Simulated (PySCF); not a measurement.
H8NOPSi2

```yaml
atoms:
  - { symbol: N, position_ang: [0.3718, 1.5723, -1.0929] }
  - { symbol: Si, position_ang: [0.2902, 0.3394, 0.1267] }
  - { symbol: O, position_ang: [0.4189, 1.0875, 1.5728] }
  - { symbol: Si, position_ang: [-1.7016, -0.8219, 0.4212] }
  - { symbol: P, position_ang: [2.1886, -0.8105, -0.3096] }
  - { symbol: H, position_ang: [-0.3192, 2.3059, -1.0881] }
  - { symbol: H, position_ang: [0.5815, 1.3082, -2.0417] }
  - { symbol: H, position_ang: [1.1564, 1.6622, 1.7672] }
  - { symbol: H, position_ang: [-2.8607, 0.0777, 0.4446] }
  - { symbol: H, position_ang: [-1.7418, -1.6143, 1.6529] }
  - { symbol: H, position_ang: [-1.9402, -1.7635, -0.6836] }
  - { symbol: H, position_ang: [1.9033, -1.8278, 0.5824] }
  - { symbol: H, position_ang: [1.6484, -1.5148, -1.3695] }
```

Geometry: GFN2-xTB.

Computed with PySCF 2.14.0, PBE0/def2-SVPD, SCF density, gas phase.

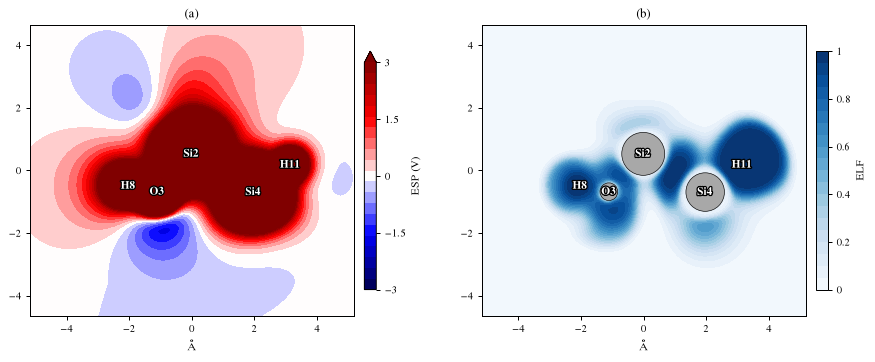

Figure 1. (a) electrostatic potential; (b) ELF on the plane of atoms Si2, O3 and H8. Grey discs cover the atomic cores in the ELF map.

**Read the bonding off the picture.**

The section cuts through Si, O and H sites.
Si–O (1.63 Å): the ELF peaks at about 0.90 between the atoms: a polar covalent bond.
Si–Si (2.32 Å): the ELF peaks at about 1 between the atoms (localised, covalent bonding).
O–H (0.96 Å): the ELF climbs to about 1 towards the hydrogen, as it does in any bond to H; a covalent bond by its length.
The ELF also peaks beside O3, away from the bonds: lone-pair regions.
In this plane, outside the dense part of the molecule, the potential is most negative (−1.6 V) near O3.

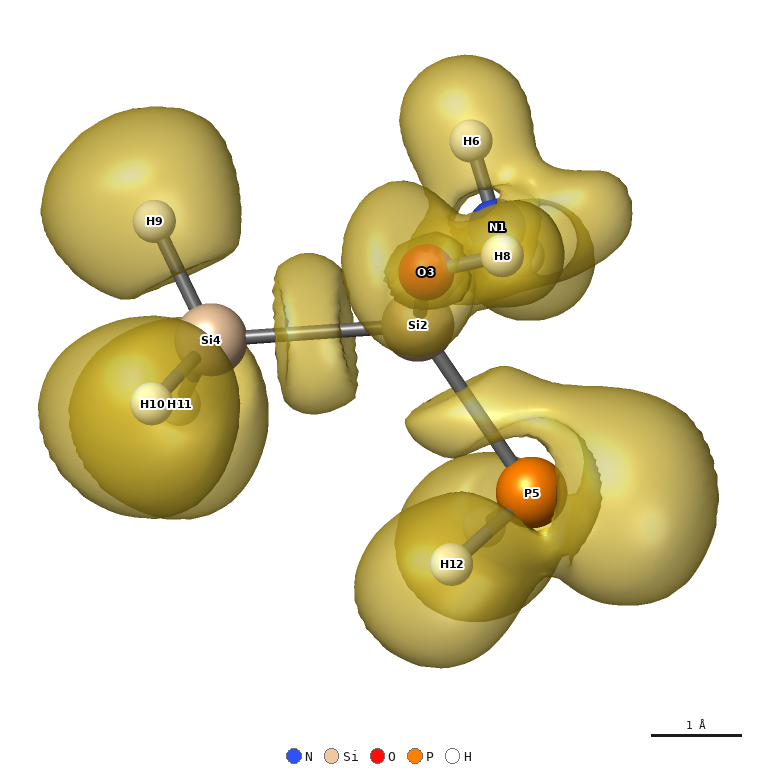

Figure 2. Isosurface of the electron localisation function at 0.75 (yellow), seen across its widest extent. Core shells and regions of very low density are left out.

**Identify the bonds, lone pairs and shells in this picture.**

The surface consists of one region between bonded Si–Si atoms (shared pairs), three regions around hydrogen nuclei, one joined region spread over several atoms (H, N), in which their bonds and any lone pairs are merged, one joined region spread over several atoms (H, O), in which their bonds and any lone pairs are merged and one joined region spread over several atoms (H, P), in which their bonds and any lone pairs are merged.


 Si–N (1.74 Å): the ELF peaks at about 0.90 between the atoms; a polar covalent bond.

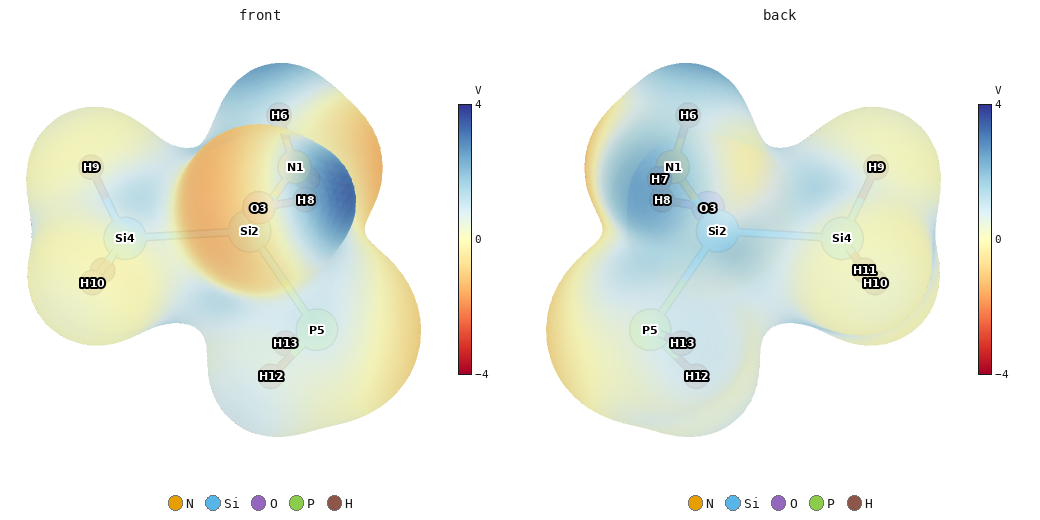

Figure 3. The molecular electrostatic potential painted on the density surface at 0.004 e/bohr³, seen from the front and from behind; the colour scale runs from red (negative) to blue (positive).

**Where is the surface potential most negative and most positive?**

The most negative region (about −1.4 V) lies over O3, the most positive (about +3.3 V) over H8. O3 is a likely acceptor of a hydrogen bond.

**How polar is the molecule by this calculation?**

Its dipole moment is 1.43 D.

Run time: a run of the TDDFT PBE0/def2-SVPD calculation behind this (13 atoms in its input) took 20 s on one thread of AMD EPYC 7B13, with a peak memory of 0.74 GiB. The host was shared with other jobs, which can slow a run.
